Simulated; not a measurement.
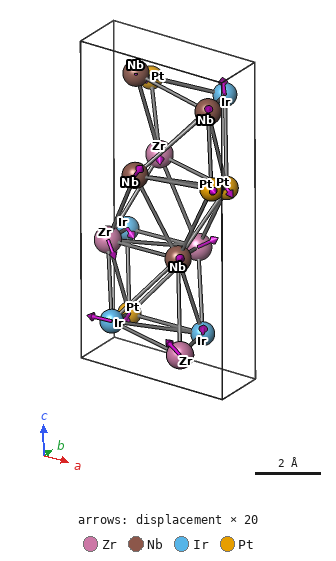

A relaxation of a crystal of ZrNbIrPt (a generated structure, set up in P1) (coarse preliminary run). The starting structure is drawn; purple arrows show the displacements (the part carried along by the change of the cell is left out), 20 times their true length.

A ball-and-stick model of the cell of the calculation, reduced to other axes, seen slightly off an axis. Lengths and directions refer to the drawn axes.

Case: elements placed on the hcp lattice at random, relaxed further on a centred mesh.

All numbers below come from DFT PBE, scalar-relativistic, plane waves, PAW.

Input
```yaml
crystal:
  lattice:
    - [2.8966076531, -5.1051213776, -0.4881053286]
    - [2.7173441317, 5.0016235351, 0.0288781746]
    - [-0.7347634482, 0.4775689053, 9.8557019666]
  atoms:
    - { symbol: Zr, position: [0.3659855165, 0.2033050936, 0.6208687853] }
    - { symbol: Zr, position: [0.8873731601, 0.2227840044, 0.633998229] }
    - { symbol: Zr, position: [0.5963525973, 0.2540790824, 0.3465694899] }
    - { symbol: Zr, position: [0.3205871445, 0.4124515945, 0.9079413464] }
    - { symbol: Nb, position: [0.6984916836, 0.0873127725, 0.0869281357] }
    - { symbol: Nb, position: [0.1982902799, 0.6292608035, 0.145170297] }
    - { symbol: Nb, position: [0.3890311156, 0.7199857959, 0.6282391715] }
    - { symbol: Nb, position: [0.645566656, 0.776042245, 0.3855885455] }
    - { symbol: Ir, position: [0.1928056334, 0.1102989131, 0.1219418986] }
    - { symbol: Ir, position: [0.8681517413, 0.702058942, 0.6282588077] }
    - { symbol: Ir, position: [0.8051672265, 0.8990227565, 0.8646731133] }
    - { symbol: Ir, position: [0.280872523, 0.8887269009, 0.8683475561] }
    - { symbol: Pt, position: [0.7125409691, 0.6121284977, 0.1359489214] }
    - { symbol: Pt, position: [0.8007425635, 0.4089139712, 0.8729858697] }
    - { symbol: Pt, position: [0.1150736354, 0.2898965829, 0.362658083] }
    - { symbol: Pt, position: [0.1213813066, 0.7800373944, 0.3907044629] }
  symmetry: { detect: false }
basis:
  ecutwfc: 420
kpoints:
  mp_grid: { grid: [4, 4, 2] }
hamiltonian:
  xc: pbe
scf:
  occupations: { method: gaussian, width: 0.1 }
  lower_state_search: "off"
output:
  forces: true
  stress: true
  eigenvalues: true
relax:
  adjacent_minimum: "off"
  f_tol: 0.04
  max_steps: 25
  cell: { stress_tol: 0.3 }
```

Command:
```bash
dft run input.yaml --threads 4 --pin off --max-ram 9216MiB --backend cpu --events-out ev --progress --plain --runs-dir out
```

What did the optimiser do to the structure, and how much energy did it gain?

The largest move relative to the cell is that of Ir11, 0.048 Å along −a. By element the largest moves are Ir 0.048 Å, Zr 0.044 Å, Nb 0.037 Å, Pt 0.028 Å. The drawn cell changes at constant volume: a 5.634 → 5.643 Å (+0.2 %), b 5.692 → 5.688 Å (−0.1 %), c 9.895 → 9.888 Å (−0.1 %), α 90.7° → 90.5°, β 99.0° → 99.4°, γ 117.3° → 117.2°. Near-neighbour distances that change, for instance: Ir9–Pt16 3.192 → 3.254 Å, Zr1–Pt16 2.912 → 2.861 Å, Zr1–Pt14 3.001 → 3.052 Å, Zr2–Ir11 2.855 → 2.808 Å. The space group stays P1 (No. 1). The energy falls by 1.2 meV per atom in 3 accepted moves (5 points after the start). Largest force component: 0.17 eV/Å at the start, 0.024 eV/Å at the end. Pressure: 0.10 GPa at the start and 0.03 GPa at the end. The line search rejected the trial step at point 1 of the run. At 1 point the geometry stayed and the basis and grid were re-selected for the new cell (energy shift of less than 0.05 meV per atom at most each time). Cost: 2.2 min on 4 threads of Arm Neoverse V2 (shared host), peak memory 1.5 GiB.
